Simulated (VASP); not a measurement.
# Ge: a series in biaxial strain in the (111) plane

Wanted: the response of Ge to biaxial strain in the (111) plane, as a table, with a fit that predicts a row left out.

Program: VASP 6.6.1. Level of theory: PBEsol; plane waves and PAW (Ge_d), in the first sound run; inputs show where later runs differ. Results are calculated unless marked as measured.

## Step 1: Starting point

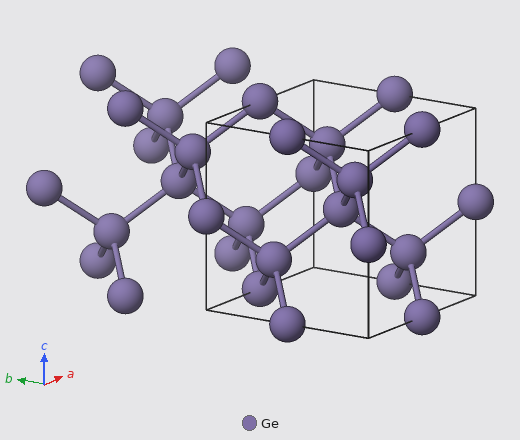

The cell as given, from a free direction (germanium purple). 1×2×1 cells are drawn. This picture shows the conventional cell, with its axes. Some periodic images of atoms are drawn too.

## Step 2: Relax the crystal, PBEsol

The series starts from the cell that this level prefers, so that zero strain is near zero stress.

Level: PBEsol; plane waves and PAW (Ge_d).

The input, INCAR:

```
SYSTEM = Ge
PREC = Accurate
ENCUT = 470
EDIFF = 1E-07
NELM = 120
ISMEAR = 0
SIGMA = 0.02
LREAL = .FALSE.
ALGO = Normal
GGA = PS
NBANDS = 20
LORBIT = 11
LWAVE = .FALSE.
LCHARG = .FALSE.
KPAR = 16
IBRION = 2
NSW = 40
ISIF = 3
EDIFFG = -0.005
POTIM = 0.4
```

The input, POSCAR:

```
Ge
1.0
    0.0000000000      2.8290000000      2.8290000000
    2.8290000000      0.0000000000      2.8290000000
    2.8290000000      2.8290000000      0.0000000000
Ge
2
Direct
    0.0000000000      0.0000000000      0.0000000000
    0.2500000000      0.2500000000      0.2500000000
```

The input, KPOINTS:

```
Automatic mesh
0
Gamma
9 9 9
0 0 0
```

The projector-augmented-wave data sets are Ge_d (PBE family, release 64).

Run with:

```bash
$ mpirun -np 16 vasp_std
```

Log:

```text
[banner, memory and clock lines left out]
running   16 mpi-ranks, on    1 nodes
[...]
|                                                                             |
|           W    W    AA    RRRRR   N    N  II  N    N   GGGG   !!!           |
|           W    W   A  A   R    R  NN   N  II  NN   N  G    G  !!!           |
|           W    W  A    A  R    R  N N  N  II  N N  N  G       !!!           |
|           W WW W  AAAAAA  RRRRR   N  N N  II  N  N N  G  GGG   !            |
|           WW  WW  A    A  R   R   N   NN  II  N   NN  G    G                |
|           W    W  A    A  R    R  N    N  II  N    N   GGGG   !!!           |
|                                                                             |
|     For optimal performance we recommend to set                             |
|       NCORE = 2 up to number-of-cores-per-socket                            |
|     NCORE specifies how many cores store one orbital (NPAR=cpu/NCORE).      |
|     This setting can greatly improve the performance of VASP for DFT.       |
[...]
DAV:  12    -0.987085738966E+01    0.19163E-06   -0.11334E-06  1808   0.194E-02    0.274E-04
DAV:  13    -0.987085733730E+01    0.52362E-07   -0.25787E-08   964   0.229E-03
   1 F= -.98708573E+01 E0= -.98708328E+01  d E =-.987086E+01
[...]
N       E                     dE             d eps       ncg     rms          rms(c)
DAV:   1    -0.987869348297E+01   -0.78361E-02   -0.10205E-01  1916   0.622E+00    0.512E-01
DAV:   2    -0.987302237654E+01    0.56711E-02   -0.73471E-03  1828   0.168E+00    0.254E-01
DAV:   3    -0.987122332487E+01    0.17991E-02   -0.28295E-03  1868   0.910E-01    0.599E-02
DAV:   4    -0.987108842537E+01    0.13490E-03   -0.33981E-04  1816   0.355E-01    0.127E-02
DAV:   5    -0.987108629766E+01    0.21277E-05   -0.22814E-05  1636   0.892E-02    0.912E-03
DAV:   6    -0.987108576913E+01    0.52853E-06   -0.13488E-06  1800   0.205E-02    0.537E-04
DAV:   7    -0.987108569661E+01    0.72524E-07   -0.69941E-08   948   0.449E-03
   2 F= -.98710857E+01 E0= -.98710645E+01  d E =-.228359E-03
 trial-energy change:   -0.000228  1 .order   -0.000230   -0.000426   -0.000033
 step:   1.0876(harm=  1.0852)  dis= 0.00000  next Energy=    -9.871087 (dE=-0.230E-03)
 reached required accuracy - stopping structural energy minimisation
```

Wall time 14 s (16 MPI ranks of AMD EPYC 7R43, shared host); peak memory 2.4 GiB; 2.3 min of CPU time.

Lines that name or quote the potential files are left out of all logs, and their timing lines are given in words.

OUTCAR, selected parts (step 2):

```text
  Total        0.0067406      0.0067406      0.0067406      0.0000000     -0.0000000     -0.0000000
  in kB        0.2373142      0.2373142      0.2373142      0.0000000     -0.0000000     -0.0000000
  external PRESSURE =       0.2373142 kB  Pullay stress =       0.0000000 kB

 POSITION                                       TOTAL-FORCE (eV/Angst)
 -----------------------------------------------------------------------------------
      5.66737      5.66737      5.66737         0.000000      0.000000      0.000000
      1.41684      1.41684      1.41684        -0.000000     -0.000000     -0.000000
 -----------------------------------------------------------------------------------
    total drift:                                0.000000      0.000000      0.000000

  FREE ENERGIE OF THE ION-ELECTRON SYSTEM (eV)
  ---------------------------------------------------
  free  energy   TOTEN  =        -9.8710856966 eV

  energy  without entropy=       -9.8710433674  energy(sigma->0) =       -9.87106453

 reached required accuracy - stopping structural energy minimisation

[... 3 further parts left out ...]
[key lines of the parts left out:]
E-fermi :   4.8163
```

This run gave:

```
energy(sigma→0) of the program : -9.8711 eV
stress, compression positive   : 0.02 along [111], 0.02 across it (mean), GPa
volume                         : 45.508 Å³
ionic steps                    : 2
```

## Step 3: Strain along the normal, PBEsol

One member in full: the plane is strained by 1 %, and the strain along the normal is moved by secant steps until the normal stress is under 0.012 GPa or five steps are spent; the atoms relax at each step.

Level: PBEsol; plane waves and PAW (Ge_d).

INCAR: that of step 2 with these lines changed.

```diff
@@ -14,7 +14,7 @@
 LCHARG = .FALSE.
-KPAR = 16
-IBRION = 2
-NSW = 40
-ISIF = 3
-EDIFFG = -0.005
-POTIM = 0.4
+KPAR = 4
+IBRION = 1
+NSW = 25
+ISIF = 2
+EDIFFG = -0.004
+POTIM = 0.3
```

The input, POSCAR:

```
Ge
1.0
   -0.0273922920      2.8346298970      2.8346298970
    2.8346298970     -0.0273922920      2.8346298970
    2.8346298970      2.8346298970     -0.0273922920
Ge
2
Direct
    0.0000000000      0.0000000000      0.0000000000
    0.2500000000      0.2500000000      0.2500000000
```

KPOINTS is that of step 2.

Run with:

```bash
$ mpirun -np 4 vasp_std
```

Log:

```text
[banner, memory and clock lines left out]
running    4 mpi-ranks, on    1 nodes
[...]
[... a notice as in an earlier step ...]

 LDA part: xc-table for (Slater+PW92), standard interpolation
 POSCAR, INCAR and KPOINTS ok, starting setup
[...]
entering main loop
       N       E                     dE             d eps       ncg     rms          rms(c)
DAV:   1     0.173165740393E+03    0.17317E+03   -0.14100E+04  3652   0.357E+03
DAV:   2     0.145353432892E+02   -0.15863E+03   -0.15451E+03  3404   0.562E+02
DAV:   3    -0.924679055013E+01   -0.23782E+02   -0.23635E+02  3852   0.141E+02
DAV:   4    -0.999489869372E+01   -0.74811E+00   -0.74767E+00  3804   0.295E+01
[...]
DAV:  11    -0.986702472640E+01   -0.12323E-05   -0.54471E-06  4588   0.343E-02    0.188E-03
DAV:  12    -0.986702444508E+01    0.28132E-06   -0.11705E-06  4484   0.202E-02    0.547E-04
DAV:  13    -0.986702444128E+01    0.37980E-08   -0.36077E-08  2352   0.292E-03
   1 F= -.98670244E+01 E0= -.98669941E+01  d E =-.986702E+01
[...]
DAV:   1    -0.986770617576E+01   -0.68173E-03   -0.16439E-01  3888   0.331E+00    0.237E-02
DAV:   2    -0.986788893269E+01   -0.18276E-03   -0.18813E-03  3684   0.475E-01    0.134E-02
DAV:   3    -0.986789088447E+01   -0.19518E-05   -0.36408E-05  4100   0.628E-02    0.613E-03
DAV:   4    -0.986789084780E+01    0.36670E-07   -0.17868E-06  4420   0.161E-02    0.116E-03
DAV:   5    -0.986789084938E+01   -0.15798E-08   -0.16415E-07  2640   0.507E-03
   2 F= -.98678908E+01 E0= -.98678629E+01  d E =-.866408E-03
 BRION: g(F)=  0.160E-03 g(S)=  0.000E+00 retain N=  1 mean eig= 1.55
 eig:   1.547
[...]
N       E                     dE             d eps       ncg     rms          rms(c)
DAV:   1    -0.986795844395E+01   -0.67596E-04   -0.49166E-02  3888   0.181E+00    0.128E-02
DAV:   2    -0.986801296012E+01   -0.54516E-04   -0.56193E-04  3668   0.261E-01    0.726E-03
DAV:   3    -0.986801356643E+01   -0.60631E-06   -0.11034E-05  4144   0.342E-02    0.321E-03
DAV:   4    -0.986801356419E+01    0.22337E-08   -0.50740E-07  3492   0.843E-03
   3 F= -.98680136E+01 E0= -.98679857E+01  d E =-.122715E-03
 BRION: g(F)=  0.163E-08 g(S)=  0.000E+00 retain N=  1 mean eig= 1.54
 eig:   1.542
 reached required accuracy - stopping structural energy minimisation
```

The job ended after 56 s (4 MPI ranks; peak memory 0.59 GiB).

OUTCAR, selected parts (step 3):

```text
  Total       -0.2863257     -0.2863257     -0.2863257      0.1421377      0.1421377      0.1421377
  in kB       -9.9266348     -9.9266348     -9.9266348      4.9277767      4.9277767      4.9277767
  external PRESSURE =      -9.9266348 kB  Pullay stress =       0.0000000 kB

 POSITION                                       TOTAL-FORCE (eV/Angst)
 -----------------------------------------------------------------------------------
     -0.00384     -0.00384     -0.00384         0.000097      0.000097      0.000097
      1.41431      1.41431      1.41431        -0.000097     -0.000097     -0.000097
 -----------------------------------------------------------------------------------
    total drift:                                0.000000      0.000000      0.000000

  FREE ENERGIE OF THE ION-ELECTRON SYSTEM (eV)
  ---------------------------------------------------
  free  energy   TOTEN  =        -9.8680135642 eV

  energy  without entropy=       -9.8679578695  energy(sigma->0) =       -9.86798572

[... 1 part as in an earlier step ...]

[... 3 further parts left out ...]
[key lines of the parts left out:]
E-fermi :   4.6147
```

Numbers from this step:

```
energy(sigma→0) of the program : -9.8680 eV
stress, compression positive   : -0.01 along [111], -1.49 across it (mean), GPa
ionic steps                    : 3
```

## Step 4: Band edges, HSE06

Short lines in KPOINTS_OPT sample the zone centre along and across the axis, for masses, and the other valleys.

Level: HSE06; plane waves and PAW (Ge_d).

The input, INCAR:

```
SYSTEM = Ge
PREC = Accurate
ENCUT = 470
EDIFF = 1E-06
NELM = 100
ISMEAR = 0
SIGMA = 0.02
LREAL = .FALSE.
ALGO = Normal
LHFCALC = .TRUE.
AEXX = 0.25
GGA = PE
HFSCREEN = 0.2
LASPH = .TRUE.
NBANDS = 19
PRECFOCK = Fast
LWAVE = .FALSE.
LCHARG = .FALSE.
KPAR = 4
```

The input, POSCAR:

```
Ge
1.0
   -0.0273922920      2.8346298970      2.8346298970
    2.8346298970     -0.0273922920      2.8346298970
    2.8346298970      2.8346298970     -0.0273922920
Ge
2
Direct
    0.9993193011      0.9993193011      0.9993193011
    0.2506806989      0.2506806989      0.2506806989
```

The input, KPOINTS:

```
Automatic mesh
0
Gamma
5 5 5
0 0 0
```

The input, KPOINTS_OPT:

```
Line mode
6
Line-mode
Reciprocal
  0.00000000   0.00000000   0.00000000
  0.02592104   0.02592104   0.02592104

  0.00000000   0.00000000   0.00000000
 -0.01610453   0.01610453   0.00000000

  0.31000000   0.31000000   0.00000000
  0.50000000   0.50000000   0.00000000

  0.00000000   0.31000000   0.31000000
  0.00000000   0.50000000   0.50000000

  0.45000000   0.45000000   0.45000000
  0.50000000   0.50000000   0.50000000

  0.45000000   0.00000000   0.00000000
  0.50000000   0.00000000   0.00000000

  0.42500000   0.42500000   0.00000000
  0.42478202   0.44755727   0.02255727

  0.50000000   0.50000000   0.50000000
  0.48389547   0.51610453   0.50000000
```

Run with:

```bash
$ mpirun -np 4 vasp_std
```

Log:

```text
[banner, memory and clock lines left out]
running    4 mpi-ranks, on    1 nodes
[...]
LDA part: xc-table for (Slater+PW92), standard interpolation
 found WAVECAR, reading the header
 POSCAR, INCAR and KPOINTS ok, starting setup
[...]
reading WAVECAR
 the WAVECAR file was read successfully
 initial charge from wavefunction
 entering main loop
       N       E                     dE             d eps       ncg     rms          rms(c)
DAV:   1    -0.106384688180E+02   -0.10638E+02   -0.13082E+00   946   0.220E+01    0.103E+00
DAV:   2    -0.106337409286E+02    0.47279E-02   -0.55963E-02   901   0.356E+00    0.738E-01
DAV:   3    -0.106308370750E+02    0.29039E-02   -0.98345E-03   979   0.184E+00    0.500E-01
DAV:   4    -0.106305566402E+02    0.28043E-03   -0.11522E-03   885   0.576E-01    0.312E-01
[...]
DAV:   8    -0.106304370972E+02    0.56392E-05   -0.16851E-06   627   0.990E-03    0.398E-02
DAV:   9    -0.106304350260E+02    0.20712E-05   -0.61305E-07   578   0.583E-03    0.235E-02
DAV:  10    -0.106304342277E+02    0.79827E-06   -0.26020E-07   455   0.393E-03
   1 F= -.10630434E+02 E0= -.10630434E+02  d E =-.200710E-33
 Start KPOINTS_OPT (optional k-point list driver)
k-point batch [1-19\48]
       N       E                     dE             ncg
DAV:   1    -0.483030463760E+04   -0.11228E+05      753
DAV:   2    -0.835468632650E+04   -0.35244E+04      722
DAV:   3    -0.884138654777E+04   -0.48670E+03      815
DAV:   4    -0.886700525699E+04   -0.25619E+02      781
DAV:   5    -0.886753092217E+04   -0.52567E+00      796
DAV:   6    -0.886754247008E+04   -0.11548E-01      815
DAV:   7    -0.886754290002E+04   -0.42994E-03      844
DAV:   8    -0.886754291874E+04   -0.18721E-04      740
DAV:   9    -0.886754291948E+04   -0.74286E-06      475
[...]
k-point batch [39-48\48]
       N       E                     dE             ncg
DAV:   1     0.460704172095E+04   -0.11381E+05      394
DAV:   2     0.273239429831E+04   -0.18746E+04      380
DAV:   3     0.249536400106E+04   -0.23703E+03      401
DAV:   4     0.248661975868E+04   -0.87442E+01      440
DAV:   5     0.248645264884E+04   -0.16711E+00      448
DAV:   6     0.248644812925E+04   -0.45196E-02      448
DAV:   7     0.248644793542E+04   -0.19382E-03      496
DAV:   8     0.248644792862E+04   -0.68018E-05      400
DAV:   9     0.248644792832E+04   -0.30397E-06      277
```

The job ended after 38 min (4 MPI ranks; peak memory 1 GiB).

OUTCAR, selected parts (step 4):

```text
  LATTYP: Found a trigonal (rhomboedric) cell.
 ALAT       =     4.0088656305
 COS(alpha) =     0.4903136611

 Subroutine GETGRP returns: Found 12 space group operations
 (whereof  6 operations were pure point group operations)

The static configuration has the point symmetry C_3v.
 The point group associated with its full space group is D_3d.

 Found     19 irreducible k-points:

   k-points           NKPTS =     19   k-points in BZ     NKDIM =    125   number of bands    NBANDS=     19

   dimension x,y,z NGX =    28 NGY =   28 NGZ =   28
   dimension x,y,z NGXF=    56 NGYF=   56 NGZF=   56

   ENCUT  =  470.0 eV  34.54 Ry    5.88 a.u.   7.09  7.09  7.09*2*pi/ulx,y,z

   NELECT =      28.0000    total number of electrons

  exchange ACFDT corr.  =         0.00000000  see jH, gK, PRB 81, 115126

 E-fermi :   4.7280

 k-point     1 :       0.0000    0.0000    0.0000
  band No.  band energies     occupation
    ...
     10     -23.2069      2.00000
     11      -9.4070      2.00000
     12       4.4340      2.00000
     13       4.4340      2.00000
     14       4.5628      2.00000
     15       5.1758      0.00000
     16       7.6615      0.00000
     17       7.6615      0.00000
     18       7.8170      0.00000
     19      11.6751      0.00000

 k-point     2 :       0.2000   -0.0000   -0.0000
  band No.  band energies     occupation
    ...
     10     -23.1895      2.00000
     11      -8.8870      2.00000
     12       0.4660      2.00000
     13       3.7623      2.00000
     14       3.8507      2.00000
     15       6.0037      0.00000
     16       8.5734      0.00000
     17       8.6748      0.00000
     18       9.9742      0.00000
     19      13.3370      0.00000

 POSITION                                       TOTAL-FORCE (eV/Angst)
 -----------------------------------------------------------------------------------
      5.63803      5.63803      5.63803         0.015769      0.015769      0.015769
      1.41431      1.41431      1.41431        -0.015769     -0.015769     -0.015769
 -----------------------------------------------------------------------------------
    total drift:                               -0.000004      0.000004     -0.000000

  FREE ENERGIE OF THE ION-ELECTRON SYSTEM (eV)
  ---------------------------------------------------
  free  energy   TOTEN  =       -10.6304342277 eV

  energy  without entropy=      -10.6304342277  energy(sigma->0) =      -10.63043423

[... 1 part as in an earlier step ...]

[... 7 further parts left out ...]
```

Numbers from this step:

```
energy(sigma→0) of the program : -10.6304 eV
```

## Step 5: Band edges, PBEsol

Short lines in KPOINTS_OPT sample the zone centre along and across the axis, for masses, and the other valleys.

Level: PBEsol; plane waves and PAW (Ge_d).

The input, INCAR:

```
SYSTEM = Ge
PREC = Accurate
ENCUT = 470
EDIFF = 1E-06
NELM = 100
ISMEAR = 0
SIGMA = 0.02
LREAL = .FALSE.
ALGO = Normal
GGA = PS
NBANDS = 19
LWAVE = .FALSE.
LCHARG = .FALSE.
KPAR = 4
```

POSCAR is that of step 4.

The input, KPOINTS:

```
Automatic mesh
0
Gamma
7 7 7
0 0 0
```

KPOINTS_OPT is that of step 4.

Run with:

```bash
$ mpirun -np 4 vasp_std
```

Log:

```text
[... set-up lines as in an earlier step ...]
 entering main loop
       N       E                     dE             d eps       ncg     rms          rms(c)
DAV:   1     0.164952858087E+03    0.16495E+03   -0.14439E+04  1724   0.372E+03
DAV:   2     0.125260416023E+02   -0.15243E+03   -0.14894E+03  1672   0.535E+02
DAV:   3    -0.931133048444E+01   -0.21837E+02   -0.21648E+02  1863   0.142E+02
DAV:   4    -0.998216068457E+01   -0.67083E+00   -0.67025E+00  1884   0.293E+01
[...]
DAV:  10    -0.985196010681E+01   -0.24251E-04   -0.33672E-05  2177   0.484E-02    0.521E-03
DAV:  11    -0.985196157917E+01   -0.14724E-05   -0.30723E-06  1598   0.209E-02    0.145E-03
DAV:  12    -0.985196136566E+01    0.21351E-06   -0.68848E-07   995   0.176E-02
   1 F= -.98519614E+01 E0= -.98518962E+01  d E =-.130353E-03
 Start KPOINTS_OPT (optional k-point list driver)
k-point batch [1-44\48]
       N       E                     dE             ncg
DAV:   1    -0.986449103613E+04   -0.37517E+05     1733
DAV:   2    -0.166265394005E+05   -0.67620E+04     1675
DAV:   3    -0.175975176224E+05   -0.97098E+03     1893
DAV:   4    -0.176290737530E+05   -0.31556E+02     1888
DAV:   5    -0.176296296901E+05   -0.55594E+00     1847
DAV:   6    -0.176296457591E+05   -0.16069E-01     1869
DAV:   7    -0.176296465104E+05   -0.75125E-03     2140
DAV:   8    -0.176296465300E+05   -0.19599E-04     1538
DAV:   9    -0.176296465309E+05   -0.93110E-06     1077
k-point batch [45-48\48]
       N       E                     dE             ncg
DAV:   1     0.276710075409E+05   -0.46639E+04      168
DAV:   2     0.270580459659E+05   -0.61296E+03      152
DAV:   3     0.269750688805E+05   -0.82977E+02      158
DAV:   4     0.269724082969E+05   -0.26606E+01      176
DAV:   5     0.269723620231E+05   -0.46274E-01      184
DAV:   6     0.269723608084E+05   -0.12148E-02      176
DAV:   7     0.269723607511E+05   -0.57244E-04      200
DAV:   8     0.269723607487E+05   -0.23754E-05      152
DAV:   9     0.269723607486E+05   -0.11852E-06      120
```

Wall time 33 s (4 MPI ranks); peak memory 0.57 GiB.

Parts of OUTCAR (step 5):

```text
  Total       -0.2714209     -0.2714209     -0.2714209      0.1331223      0.1331223      0.1331223
  in kB       -9.4098999     -9.4098999     -9.4098999      4.6152222      4.6152222      4.6152222
  external PRESSURE =      -9.4098999 kB  Pullay stress =       0.0000000 kB

 POSITION                                       TOTAL-FORCE (eV/Angst)
 -----------------------------------------------------------------------------------
      5.63803      5.63803      5.63803        -0.008270     -0.008270     -0.008270
      1.41431      1.41431      1.41431         0.008270      0.008270      0.008270
 -----------------------------------------------------------------------------------
    total drift:                               -0.000000     -0.000000     -0.000000

  FREE ENERGIE OF THE ION-ELECTRON SYSTEM (eV)
  ---------------------------------------------------
  free  energy   TOTEN  =        -9.8519613657 eV

  energy  without entropy=       -9.8518310130  energy(sigma->0) =       -9.85189619

[... 1 part as in an earlier step ...]

[... 2 further parts left out ...]
[key lines of the parts left out:]
E-fermi :   4.6276
```

Read from the output:

```
energy(sigma→0) of the program : -9.8519 eV
stress, compression positive   : -0.02 along [111], -1.40 across it (mean), GPa
```

The run ends at a pressure of -0.94 GPa, with forces up to 0.014 eV/Å.

[end of part 1 of 2]

[Lines on the potential files, build, host, timing and source positions are cut from VASP's logs without a mark.]

[Logs are printed without paths, hosts, clocks, repeated set-up lines and the standing remarks that a program may print on its own settings, such as how far it seeks lower states.]

[Hosts, paths, dates, database ids (printed as entryN), source tags and the programs' standing remarks are cut or masked in the printed files.]

[In band tables of VASP the shares of atoms and orbitals are scaled to a sum of 1 inside the atoms' spheres.]
